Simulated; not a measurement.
# Simulated STM of V monolayer on Mo(100), started antiferromagnetic, part 3 of 4

What would an STM show on V monolayer on Mo(100), started antiferromagnetic at several biases?

Plane-wave DFT, PBE, built-in PAW (the session's first sound run).

So far, work function, upper face (eV): step 2 (relaxing the slab) 3.57.

## (3) Images and spectra (continued)

Level of this step: plane-wave DFT, PBE, built-in PAW; Tersoff-Hamann images.

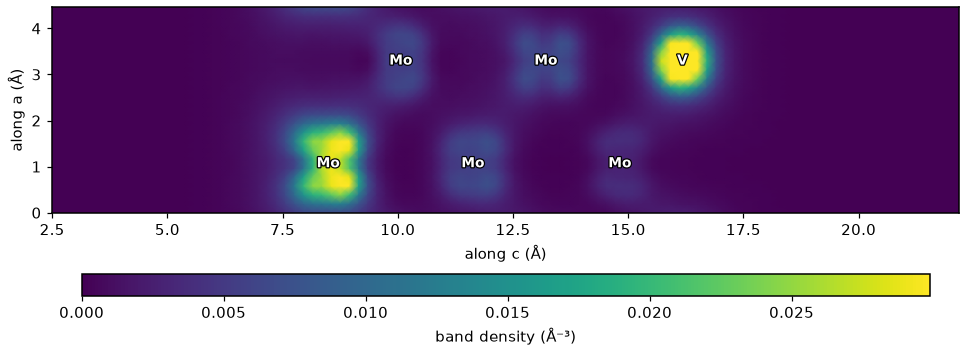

Band density in the ca plane at fractional y = 0.000, with atoms of Mo and V within 0.2 Å of it. The map starts off the cell's origin, so that atoms lie inside it. The far vacuum is left out of the map.

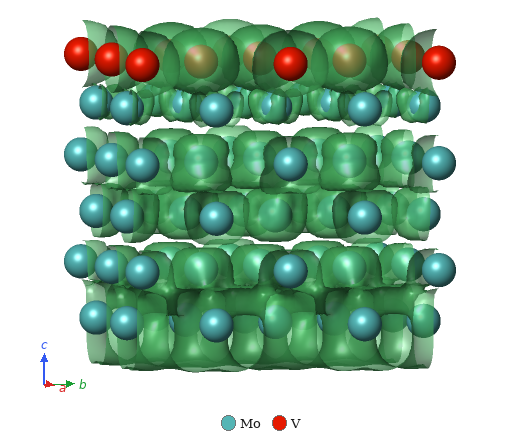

Surface of band density = 0.0026 Å⁻³, which holds about 70 % of the integral of its size. 2×2×1 cells are drawn.

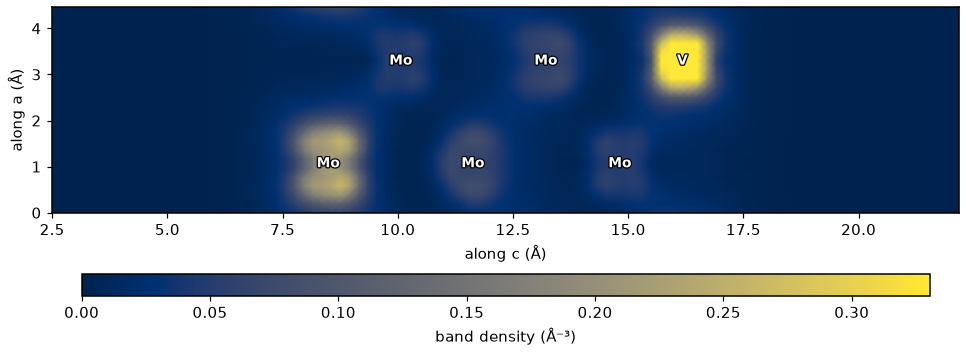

Band density in the ca plane at fractional y = 0.000, with atoms of Mo and V within 0.2 Å of it. The map starts off the cell's origin, so that atoms lie inside it. The far vacuum is left out of the map.

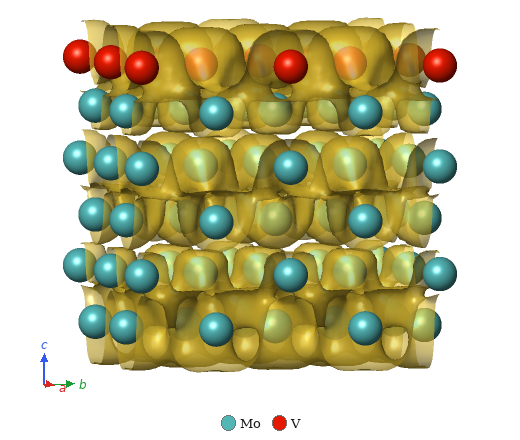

Surface of band density = 0.024 Å⁻³, which holds about 70 % of the integral of its size. 2×2×1 cells are drawn.

By hand: a state at energy E under a flat barrier decays with κ = 0.512 √(barrier in eV) Å⁻¹. For the window at +0.05 V the mean barrier is 3.55 − (+0.03) = 3.53 eV, so κ = 0.96 Å⁻¹ for states at the zone centre; the fit gives 0.93 Å⁻¹. It is smaller, as where the barrier has not reached its full height so near the surface.

Over the biases and setpoints the corrugation runs from 0.0032 to 0.23 Å.

## (4) Another functional: hamiltonian.xc = "rpbe"

This step: plane-wave DFT, RPBE, built-in PAW; Tersoff-Hamann images, but for the change named below.

The geometry is kept and the functional is RPBE; other changes against the main runs: but for the change named below files.

Input file input.yaml:

```yaml
crystal:
  lattice:
    - [4.4547727215, 0.0, 0.0]
    - [0.0, 4.4547727215, 0.0]
    - [0.0, 0.0, 24.8688636364]
  atoms:
    - { symbol: Mo, position: [0.0, 0.5, 0.3417928589] }
    - { symbol: Mo, position: [0.5, 0.0, 0.3417928589] }
    - { symbol: Mo, position: [0.0, 0.0, 0.4051250651] }
    - { symbol: Mo, position: [0.5, 0.5, 0.4051250651] }
    - { symbol: Mo, position: [0.0, 0.5, 0.4680313127] }
    - { symbol: Mo, position: [0.5, 0.0, 0.4680313127] }
    - { symbol: Mo, position: [0.0, 0.0, 0.5317162036] }
    - { symbol: Mo, position: [0.5, 0.5, 0.5317162043] }
    - { symbol: Mo, position: [0.0, 0.5, 0.5962751875] }
    - { symbol: Mo, position: [0.5, 0.0, 0.5962751875] }
    - { symbol: V, position: [0.0, 0.0, 0.6506383767], spin: 3.0 }
    - { symbol: V, position: [0.5, 0.5, 0.6506384062], spin: -3.0 }
magnetization:
  spin_polarized: true
kpoints:
  mp_grid: { grid: [14, 14, 1] }
hamiltonian:
  xc: rpbe
scf:
  occupations: { method: fermi_dirac, width: 0.05 }
  convergence: { dr2_threshold: 1.0e-09 }
  n_extra_bands: 25
efield:
  axis: 3
  dipole_correction: true
  ramp_position: 0.97
  ramp_width: 0.06
output:
  band_densities: [{ e_range: [-0.4, 0] }, { e_range: [0, 0.4] }]
  write_potential: true
  write_density: true
  volumetric_format: npy
```

Command:

```bash
$ dft run input.yaml --threads 4 --pin off --max-ram 12288MiB --backend cpu --events-out ev --progress --plain --runs-dir out
```

Numbers of over 12 decimals in the logs are rounded to 6 here.

The program printed:

```text
[...]
Crystal: 12 atoms, lattice volume = 493.523 Å³
Basis set: ecut = 420 eV, 9723 PW (Γ)
Bands: 108, of which v1, the nominal top of the filled ones, is band 83 counted from 1 (82 counted from 0)
Symmetry: 8 space group operations
k-points: 36 of 196
[...]
Starting moments: Σ|m| = 6 μB on 2 of 12 sites
[...]
SCF iter   1: F=—  HF=-55468.191738 eV  |F-HF|=—  |Δ(HF+E_count)|=         —  Δρ=4.89e-2 (↑4.89e-2 ↓4.89e-2)  dr2=1.52e2  dr2_m=5.62e0  M=-0.000 μB ∫|m|=2.150 μB  β_m=0.30  ethr=3.10e-3  p=0.000 e·Å  D=3.01e-8 V/Å  ΔV_dip=-0.00 eV  dr2_dipole=3.94e1  V_vac-E_F(+/−)=6.31/6.31 eV  ⟨swp⟩=9.0  Hψ=36973  notcnv=0  defer=158
[...]
SCF iter  33: F=-55457.065381 eV  HF=-55457.065381 eV  |F-HF|=1.09e-10  |Δ(HF+E_count)|=  3.20e-10  Δρ=7.02e-8 (↑7.02e-8 ↓5.45e-8)  dr2=1.45e-10  dr2_m=1.07e-11  M=3.042 μB ∫|m|=4.433 μB  ethr=1.00e-12  p=0.041 e·Å  D=1.50e-2 V/Å  ΔV_dip=-0.37 eV  dr2_dipole=4.75e-11  V_vac-E_F(+/−)=3.40/3.77 eV  ⟨swp⟩=10.6  Hψ=29190  notcnv=0
SCF 1 converged in 33 iterations: F = -55457.065381 eV  dr2 = 1.45e-10
[...]
SCF converged after 33 iterations
Magnetization: 3.0416 μB (84.5208 up, 81.4792 down)
Absolute magnetization: 4.4363 μB (∫|ρ↑−ρ↓|, with the PAW one-centre terms)
[...]
Per-site moments (μB) at R_I (Å): [(0.022542, 1.125292), (0.022542, 1.125292), (0.00587098, 1.122775), (0.00587053, 1.122775), (0.047205, 1.122775), (0.047205, 1.122775), (0.069126, 1.127384), (0.069127, 1.127384), (-0.237784, 1.074800), (-0.237784, 1.074800), (1.373992, 1.074800), (1.373991, 1.074800)]
Free energy (F): -55457.065381 eV
[...]
Internal energy: -55456.967156 eV  (E = F + TS)
E sigma→0 (E₀):  -55457.016269 eV
Entropy (-TS):   -0.098225 eV (-8.185 meV/atom)
Fermi energy:    5.416808 eV
Dipole field:    D = 0.014988 V/Å  (p = 0.040877 e·Å, saw-weighted, corrected)
Work function:   Φ+ = 3.3986 eV   Φ− = 3.7714 eV
[...]
--- Band table (eV; the first three rows and the last of 72) ---
  k-point 0 ↑: bands = [... 79 lower, 5.0189, 5.2227, 5.2227, 5.2238, 5.4240, 5.6870, 5.6870, 5.8712, ... 21 higher]
  k-point 1 ↑: bands = [... 79 lower, 5.1293, 5.1491, 5.1510, 5.1965, 5.3851, 5.6291, 5.7093, 5.9273, ... 21 higher]
  k-point 2 ↑: bands = [... 79 lower, 4.9336, 5.0591, 5.0816, 5.3119, 5.4360, 5.7116, 5.7948, 6.0754, ... 21 higher]
  k-point 35 ↓: bands = [... 79 lower, 5.0527, 5.4577, 5.4577, 5.7021, 5.7021, 5.9792, 5.9792, 6.4002, ... 21 higher]
--- Band densities, each state counted as filled ---
  window                                       electrons  max residual (eV)  cut levels
  e_range: [-0.4, 0]                 3.892857 + 2.581633             2.5e-6           0
  e_range: [0, 0.4]                  1.852041 + 2.357143             1.1e-5           0
```

It took 5.4 min on 4 threads of Intel Xeon Platinum 8259CL at 2.50GHz (Skylake/Cascade Lake), shared host; peak memory 4.2 GiB; 21 min of CPU time.

Numbers from this step:

```yaml
energy_at_zero_smearing: -55457.0163 eV
total_moment: 3.042 μB
work_function_upper_face: 3.399 eV
work_function_lower_face: 3.771 eV
dipole_along_the_normal: 0.04088 e·Å
decay_constant_at_minus_0p4_v: 0.9312 Å⁻¹
decay_constant_at_plus_0p4_v: 0.8753 Å⁻¹
step_between_the_vacuum_levels: -0.3727 eV
```

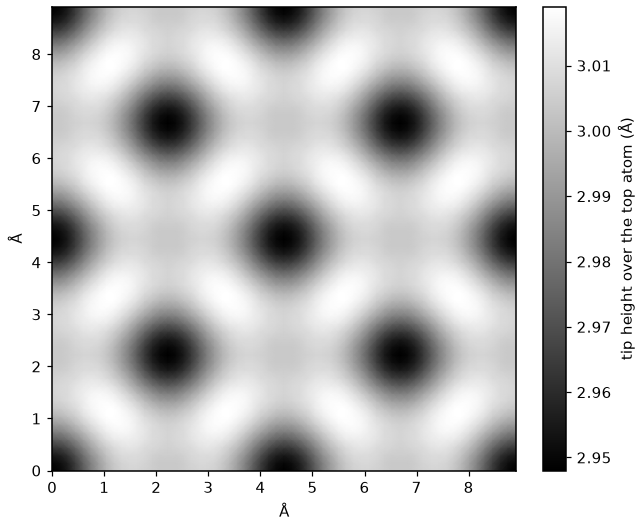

Tip height over the top atom over a1 and a2. Constant current at the density 3.394e-04 e/Å^3, sample bias -0.4 V. The cell is repeated, with its origin at the lower left corner.

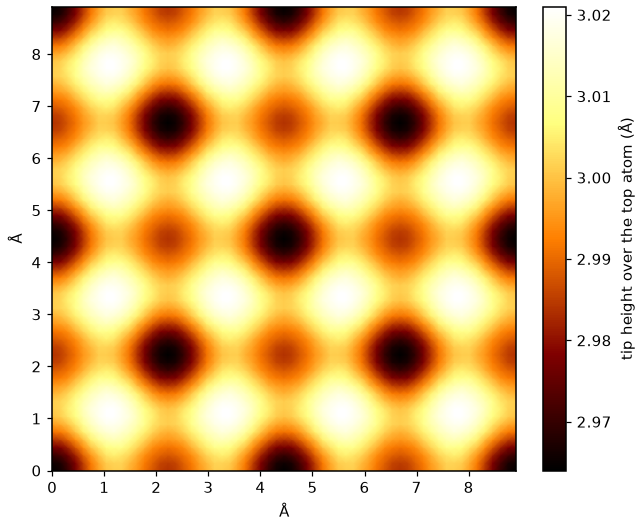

Tip height over the top atom over a1 and a2. Constant current at the density 4.319e-04 e/Å^3, sample bias -0.4 V, tip polarisation 0.4 along the up spin. The cell is repeated, with its origin at the lower left corner.

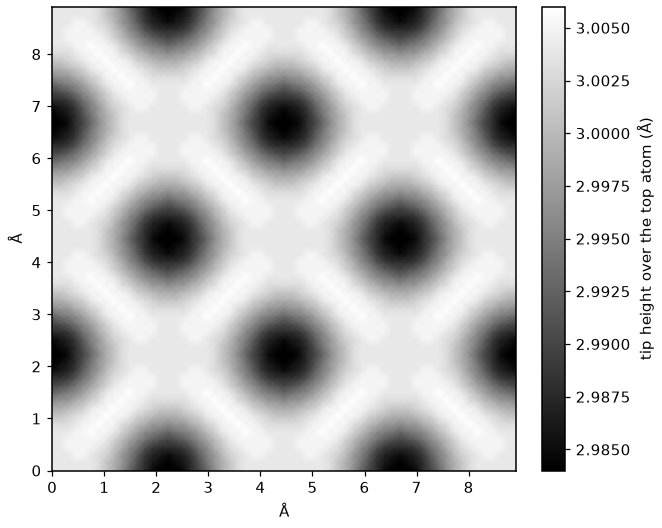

Tip height over the top atom over a1 and a2. Constant current at the density 5.411e-04 e/Å^3, sample bias +0.4 V. The cell is repeated, with its origin at the lower left corner.

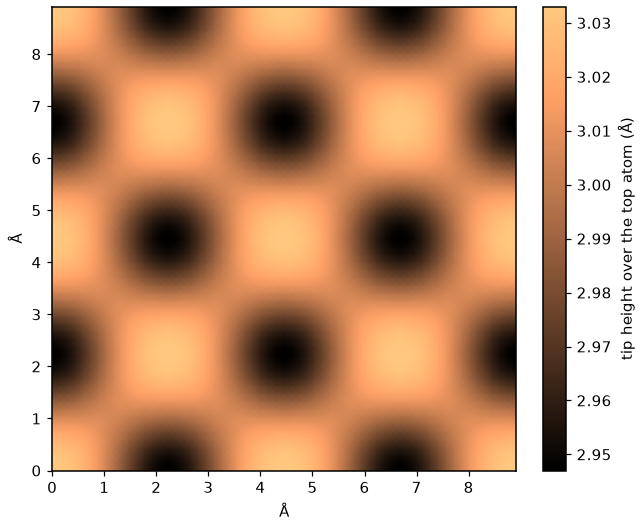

Tip height over the top atom over a1 and a2. Constant current at the density 6.480e-04 e/Å^3, sample bias +0.4 V, tip polarisation 0.4 along the up spin. The cell is repeated, with its origin at the lower left corner.

Site moment by atom:

```
atom  site moment (μB)
 Mo1              0.02
 Mo2              0.02
 Mo3              0.01
 Mo4              0.01
 Mo5              0.05
 Mo6              0.05
 Mo7              0.07
 Mo8              0.07
 Mo9             -0.24
Mo10             -0.24
 V11              1.37
 V12              1.37
```

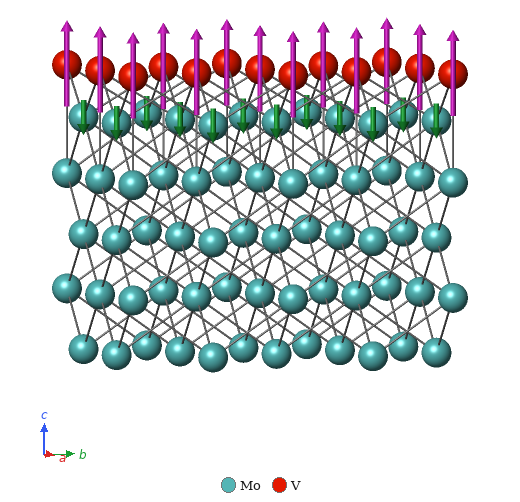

Site moment as arrows, the longest 1.37 μB. Up and down stand for the sign. Arrows give size and sign along the axis of quantisation, drawn up and down the page. Each arrow also spans its atom, so small moments look longer than they are. The two directions have two colours. 2×2×1 cells are drawn. Some periodic images of atoms are drawn too.

The work function comes to 3.40 eV, -0.15 eV from the first level.

## (5) Another functional: hamiltonian.xc = "lda"

This step: plane-wave DFT, LDA, built-in PAW; Tersoff-Hamann images, but for the change named below.

The geometry is kept and the functional is LDA; other changes against the main runs: but for the change named below files.

input.yaml, as its differences from that of step 4:

```diff
@@ -23,3 +23,3 @@
 hamiltonian:
-  xc: rpbe
+  xc: lda
 scf:
```

The program printed:

```text
[...]
Crystal: 12 atoms, lattice volume = 493.523 Å³
Basis set: ecut = 420 eV, 9723 PW (Γ)
Bands: 108, of which v1, the nominal top of the filled ones, is band 83 counted from 1 (82 counted from 0)
Symmetry: 8 space group operations
k-points: 36 of 196
[...]
Starting moments: Σ|m| = 6 μB on 2 of 12 sites
[...]
SCF iter   1: F=—  HF=-54154.448968 eV  |F-HF|=—  |Δ(HF+E_count)|=         —  Δρ=5.68e-2 (↑5.68e-2 ↓5.68e-2)  dr2=1.56e2  dr2_m=8.84e0  M=-0.000 μB ∫|m|=0.961 μB  β_m=0.30  ethr=3.10e-3  p=0.000 e·Å  D=3.01e-8 V/Å  ΔV_dip=-0.00 eV  dr2_dipole=3.92e1  V_vac-E_F(+/−)=6.68/6.68 eV  ⟨swp⟩=9.2  Hψ=38687  notcnv=0  defer=154
[...]
SCF iter  21: F=-54140.326700 eV  HF=-54140.326700 eV  |F-HF|=5.82e-11  |Δ(HF+E_count)|=   1.51e-7  Δρ=1.47e-8 (↑1.47e-8 ↓7.39e-9)  dr2=7.68e-12  dr2_m=1.84e-13  M=2.610 μB ∫|m|=3.403 μB  ethr=1.00e-12  p=0.048 e·Å  D=1.76e-2 V/Å  ΔV_dip=-0.44 eV  dr2_dipole=3.23e-12  V_vac-E_F(+/−)=3.84/4.28 eV  ⟨swp⟩=1.6  Hψ=19200  notcnv=0
SCF 1 converged in 21 iterations: F = -54140.326700 eV  dr2 = 7.68e-12
[...]
SCF converged after 21 iterations
Magnetization: 2.6097 μB (84.3049 up, 81.6951 down)
Absolute magnetization: 3.4043 μB (∫|ρ↑−ρ↓|, with the PAW one-centre terms)
[...]
Per-site moments (μB) at R_I (Å): [(0.021237, 1.125292), (0.021237, 1.125292), (0.00454235, 1.122775), (0.00454234, 1.122775), (0.040277, 1.122775), (0.040277, 1.122775), (0.041218, 1.127384), (0.041219, 1.127384), (-0.137887, 1.074800), (-0.137887, 1.074800), (1.104807, 1.074800), (1.104808, 1.074800)]
Free energy (F): -54140.326700 eV
[...]
Internal energy: -54140.219799 eV  (E = F + TS)
E sigma→0 (E₀):  -54140.273250 eV
Entropy (-TS):   -0.106901 eV (-8.908 meV/atom)
Fermi energy:    4.987592 eV
Dipole field:    D = 0.017552 V/Å  (p = 0.047872 e·Å, saw-weighted, corrected)
Work function:   Φ+ = 3.8385 eV   Φ− = 4.2750 eV
[...]
--- Band table (eV; the first three rows and the last of 72) ---
  k-point 0 ↑: bands = [... 79 lower, 4.6568, 4.7696, 4.8567, 4.8567, 4.9440, 5.3186, 5.3186, 5.4004, ... 21 higher]
  k-point 1 ↑: bands = [... 79 lower, 4.7295, 4.7618, 4.7746, 4.7818, 4.9565, 5.2276, 5.3348, 5.4584, ... 21 higher]
  k-point 2 ↑: bands = [... 79 lower, 4.5534, 4.6832, 4.7043, 4.8712, 5.0338, 5.2935, 5.4027, 5.6105, ... 21 higher]
  k-point 35 ↓: bands = [... 79 lower, 4.6090, 4.9158, 4.9158, 5.1846, 5.1846, 5.5485, 5.5485, 5.9385, ... 21 higher]
--- Band densities, each state counted as filled ---
  window                                       electrons  max residual (eV)  cut levels
  e_range: [-0.4, 0]                 4.081633 + 2.795918             2.7e-6           0
  e_range: [0, 0.4]                  1.969388 + 2.489796             8.0e-6           0
```

Elapsed: 3.7 min, on 4 threads; peak memory 4.1 GiB; 14 min of CPU time.

This step gave:

```yaml
energy_at_zero_smearing: -54140.2732 eV
total_moment: 2.610 μB
work_function_upper_face: 3.839 eV
work_function_lower_face: 4.275 eV
dipole_along_the_normal: 0.04787 e·Å
decay_constant_at_minus_0p4_v: 1.027 Å⁻¹
decay_constant_at_plus_0p4_v: 0.9553 Å⁻¹
step_between_the_vacuum_levels: -0.4365 eV
```

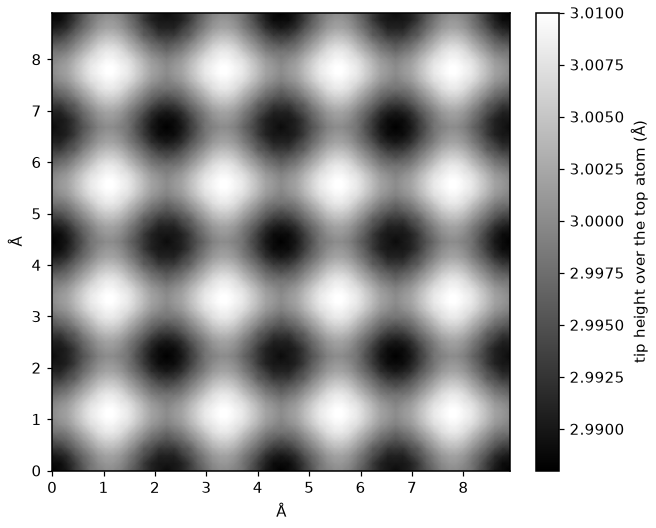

Tip height over the top atom over a1 and a2. Constant current at the density 4.302e-04 e/Å^3, sample bias -0.4 V. The cell is repeated, with its origin at the lower left corner.

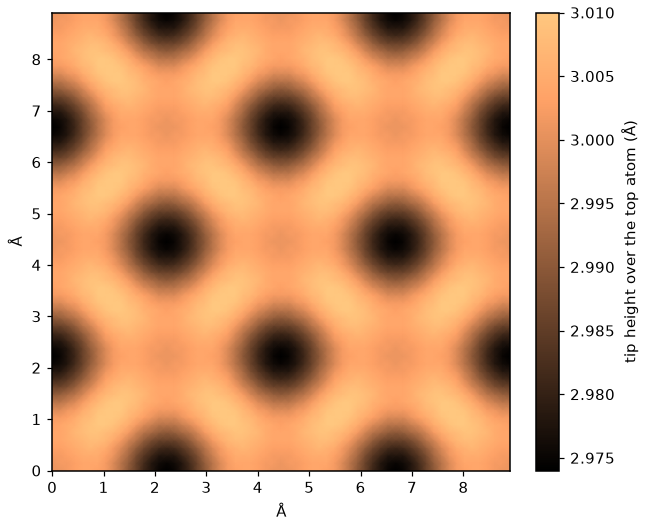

Tip height over the top atom over a1 and a2. Constant current at the density 5.530e-04 e/Å^3, sample bias -0.4 V, tip polarisation 0.4 along the up spin. The cell is repeated, with its origin at the lower left corner.

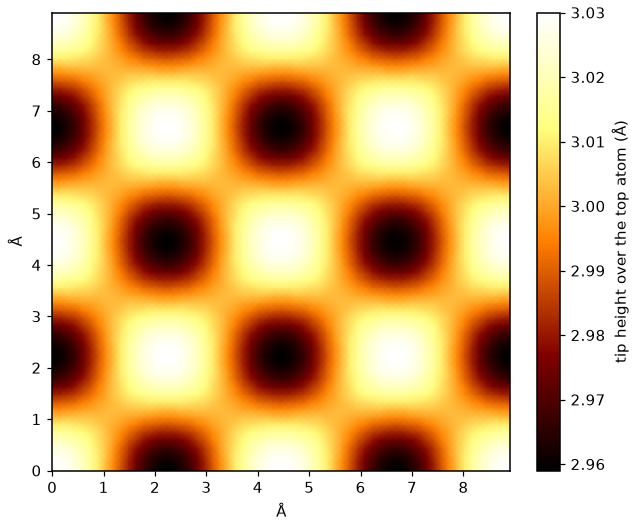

Tip height over the top atom over a1 and a2. Constant current at the density 6.720e-04 e/Å^3, sample bias +0.4 V. The cell is repeated, with its origin at the lower left corner.

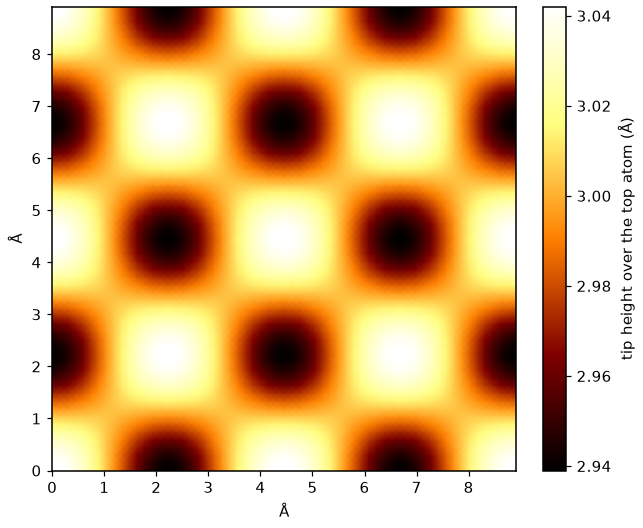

Tip height over the top atom over a1 and a2. Constant current at the density 6.791e-04 e/Å^3, sample bias +0.4 V, tip polarisation 0.4 along the up spin. The cell is repeated, with its origin at the lower left corner.

Site moment by atom:

```
atom  site moment (μB)
 Mo1              0.02
 Mo2              0.02
 Mo3              0.00
 Mo4              0.00
 Mo5              0.04
 Mo6              0.04
 Mo7              0.04
 Mo8              0.04
 Mo9             -0.14
Mo10             -0.14
 V11              1.10
 V12              1.10
```

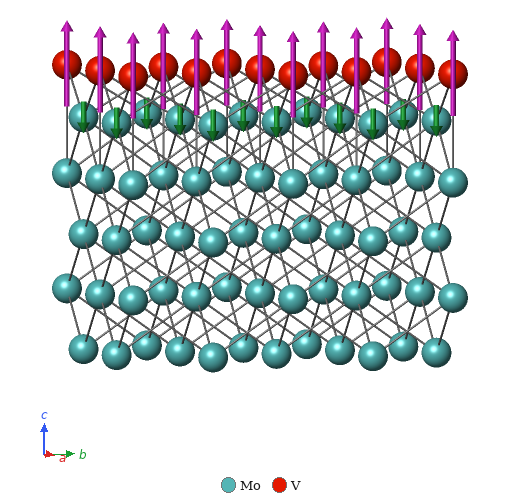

Site moment as arrows, the longest 1.10 μB. Up and down stand for the sign. Arrows give size and sign along the axis of quantisation, drawn up and down the page. Each arrow also spans its atom, so small moments look longer than they are. The two directions have two colours. 2×2×1 cells are drawn. Some periodic images of atoms are drawn too.

The work function comes to 3.84 eV, +0.29 eV from the first level.

(Part 3 of 4 ends here.)

[Logs are printed without paths, hosts, clocks, repeated set-up lines and the standing remarks that a program may print on its own settings, such as how far it seeks lower states.]

[Hosts, paths, dates, database ids (printed as entryN), source tags and the programs' standing remarks are cut or masked in the printed files.]
